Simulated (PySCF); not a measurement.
## Run report: CH₆ClPSi, geometry relaxation

- system: CH₆ClPSi, SMILES C[SiH](P)Cl
- method: PBE0-D3(BJ)/def2-SVPD geometry optimisation, gas phase (PySCF 2.14.0)

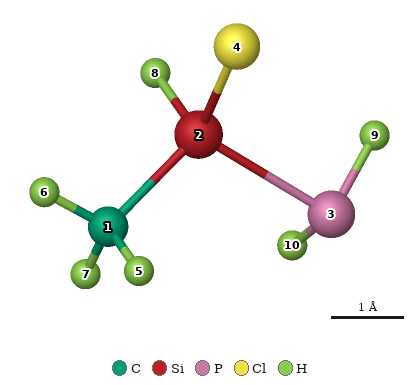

Figure 1. The starting structure (ball-and-stick view, seen at a tilt; atoms are numbered from 1 in the order of the input). Bond lengths as drawn: Cl–Si 2.03 Å, C–H 1.09 Å, C–Si 1.90 Å, H–P 1.38 to 1.39 Å, H–Si 1.47 Å and P–Si 2.25 Å.

The input
```
{"job": {"xc": "PBE0", "basis": "def2-SVPD", "d3": "d3bj", "grid": 2, "kind": "geom"}, "charge": 0, "multiplicity": 1}
C     -1.165294    -0.930415     0.351462
Si    -0.175403     0.595179    -0.202951
P      1.982826     0.244927     0.330951
Cl    -0.798044     2.223297     0.832068
H     -1.010344    -1.130793     1.408906
H     -2.230310    -0.789619     0.193882
H     -0.861386    -1.815915    -0.198628
H     -0.424181     0.882627    -1.620470
H      2.462663     1.338983    -0.369961
H      2.219473    -0.618272    -0.725259
```

The first line tells a small driver script what to run in PySCF; the rest is the geometry in Å.

Hardware: 1 CPU thread, shared host.

Command:
```bash
OMP_NUM_THREADS=1 python <driver script> task.json out
```

The program's output
```
step   0  E = -1132.02033308  max force = 0.031329
step   1  E = -1132.02421521  max force = 0.006769
step   2  E = -1132.02453396  max force = 0.004227
step   3  E = -1132.02459344  max force = 0.001378
step   4  E = -1132.02460488  max force = 0.000198
optimisation converged
```

Trajectory as extended XYZ (Å, eV, eV/Å), 5 frames, from step=0 to step=4
```
10
Properties=species:S:1:pos:R:3:forces:R:3 step=0 energy=-30803.84227
C    -1.1653   -0.9304    0.3515    0.4163   0.7348  -0.1611
Si   -0.1754    0.5952   -0.2029   -0.0046  -1.6110  -0.0308
P     1.9828    0.2449    0.3310   -0.3332  -0.0558   1.2462
Cl   -0.7980    2.2233    0.8321   -0.3365   0.9678   0.6270
H    -1.0103   -1.1308    1.4089    0.1131  -0.0093   0.4297
H    -2.2303   -0.7896    0.1939   -0.4705   0.1339  -0.1149
H    -0.8614   -1.8159   -0.1986    0.2079  -0.3678  -0.3283
H    -0.4242    0.8826   -1.6205   -0.0244   0.0962  -0.4389
H     2.4627    1.3390   -0.3700    0.3268   0.8402  -0.4477
H     2.2195   -0.6183   -0.7253    0.1051  -0.7292  -0.7813
10
Properties=species:S:1:pos:R:3:forces:R:3 step=1 energy=-30803.94790
C    -1.4750   -0.7892    0.5106    0.0823  -0.0875   0.0435
Si   -0.3767    0.6384    0.0119   -0.2601   0.3481   0.1244
P     1.7750    0.2897    0.6014    0.1047  -0.0074  -0.2522
Cl   -0.9880    2.3565    1.0913    0.1327  -0.3001  -0.1787
H    -1.3621   -1.0074    1.5831    0.0043   0.0113  -0.0200
H    -2.5361   -0.5749    0.3138    0.0538   0.0680  -0.0301
H    -1.1988   -1.6951   -0.0530    0.0031   0.0265   0.0050
H    -0.5659    0.9919   -1.4268    0.0354  -0.0225   0.0441
H     2.2649    1.4305   -0.1261   -0.1166  -0.1814   0.0967
H     2.0064   -0.6216   -0.4929   -0.0397   0.1450   0.1674
10
Properties=species:S:1:pos:R:3:forces:R:3 step=2 energy=-30803.95658
C    -1.4656   -0.7881    0.5110    0.0216  -0.0714   0.0186
Si   -0.3810    0.6429    0.0117   -0.1021   0.2174   0.1164
P     1.7664    0.2845    0.6019    0.0172  -0.0117  -0.0357
Cl   -0.9800    2.3506    1.0907    0.0639  -0.1574  -0.0991
H    -1.3532   -1.0055    1.5830   -0.0036   0.0105  -0.0082
H    -2.5230   -0.5656    0.3093   -0.0033   0.0139  -0.0108
H    -1.1874   -1.6912   -0.0549   -0.0048   0.0117  -0.0022
H    -0.5635    0.9949   -1.4252    0.0137  -0.0110  -0.0039
H     2.2402    1.4172   -0.1285   -0.0003  -0.0135   0.0061
H     1.9908   -0.6208   -0.4857   -0.0023   0.0116   0.0186
10
Properties=species:S:1:pos:R:3:forces:R:3 step=3 energy=-30803.95820
C    -1.4638   -0.7887    0.5120    0.0060  -0.0146  -0.0060
Si   -0.3843    0.6481    0.0150   -0.0227   0.0709   0.0542
P     1.7644    0.2836    0.6001   -0.0055  -0.0077   0.0207
Cl   -0.9759    2.3482    1.0909    0.0138  -0.0433  -0.0267
H    -1.3533   -1.0060    1.5838   -0.0046   0.0032   0.0026
H    -2.5204   -0.5644    0.3069   -0.0071  -0.0044  -0.0003
H    -1.1835   -1.6892   -0.0561   -0.0012   0.0026  -0.0036
H    -0.5627    0.9973   -1.4227    0.0012  -0.0065  -0.0092
H     2.2393    1.4123   -0.1321    0.0167   0.0201  -0.0130
H     1.9840   -0.6225   -0.4845    0.0032  -0.0202  -0.0187
10
Properties=species:S:1:pos:R:3:forces:R:3 step=4 energy=-30803.95851
C    -1.4634   -0.7881    0.5123    0.0004   0.0047  -0.0050
Si   -0.3857    0.6519    0.0183    0.0046   0.0046   0.0091
P     1.7644    0.2828    0.5985   -0.0025  -0.0024   0.0102
Cl   -0.9755    2.3485    1.0930   -0.0031   0.0030   0.0033
H    -1.3547   -1.0061    1.5841   -0.0034  -0.0014   0.0014
H    -2.5202   -0.5652    0.3056   -0.0020  -0.0053   0.0015
H    -1.1807   -1.6867   -0.0573    0.0015   0.0002  -0.0013
H    -0.5635    0.9985   -1.4205   -0.0012  -0.0010  -0.0028
H     2.2435    1.4094   -0.1356    0.0073   0.0069  -0.0066
H     1.9795   -0.6263   -0.4853   -0.0014  -0.0093  -0.0098
```

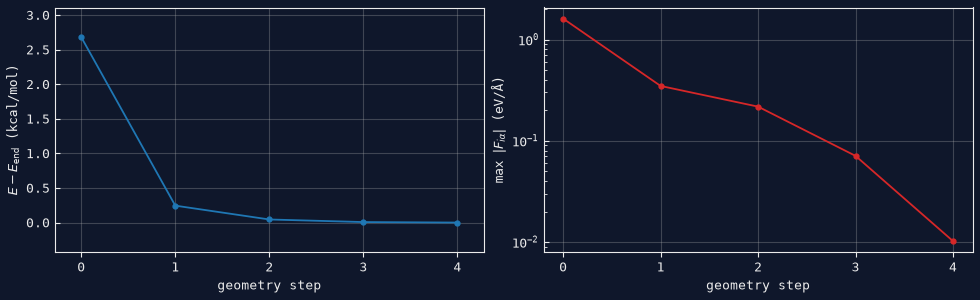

Figure 2. Progress of the relaxation, step by step (steps are counted from 0).

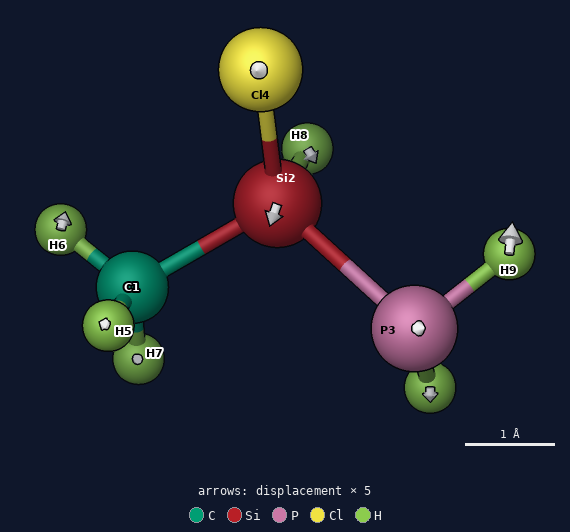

Figure 3. The starting structure with the displacements as white arrows, magnified 5 times (ball-and-stick view, seen at a tilt). The two geometries are laid on each other by the best rigid fit. The energy falls by 2.68 kcal/mol in 4 geometry steps. Largest force component: 1.6 eV/Å at the start, 0.01 eV/Å at the end. H9 moves most after the best rigid fit: 0.082 Å. Largest moves by element: H 0.082 Å, Si 0.057 Å, Cl 0.046 Å, P 0.037 Å, C 0.009 Å. Among the contacts that change: Si2–Cl4 2.027 → 2.093 Å, P3–H10 1.384 → 1.431 Å, P3–H9 1.385 → 1.427 Å, C1–Si2 1.901 → 1.865 Å. Among the angles that change: C1–Si2–P3 107.8° → 110.9°. (Atoms are counted from 1 in the order of the input.)

Results in brief

| quantity | value |
| --- | --- |
| outcome | converged |
| total energy | −1132.024605 hartree |
| dipole moment | 2.20 D |
| point group | C1 |
| wall time | 36 s |
| peak memory | 0.62 GiB |

Hardware: one thread of Arm Neoverse V2. The machine was shared with other jobs.
